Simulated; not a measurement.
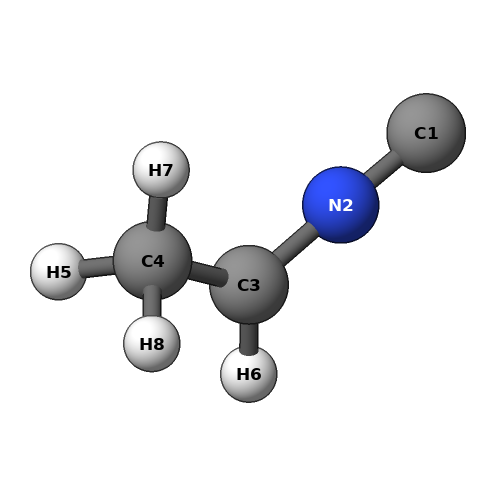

The questions are on Mulliken charges. State: charge +1, singlet. Computed geometry: PBE0-D4/def2-TZVP optimisation. No frequency run is at hand to confirm it as a minimum. Level of theory: RKS PBE0-D4/def2-TZVP.

List the Mulliken charges.

| atom | value (e) |
| --- | --- |
| C1 | 0.14 |
| N2 | 0.05 |
| C3 | 0.19 |
| C4 | −0.33 |
| H5 | 0.24 |
| H6 | 0.25 |
| H7 | 0.21 |
| H8 | 0.24 |

Mulliken values depend strongly on the basis set and can even reverse the polarity of a bond.

Run time: the PBE0-D4/def2-TZVP run behind this (8 atoms in its input) took 17 s on 2 threads of Arm Neoverse V2. The host was shared, and the program was a development build.
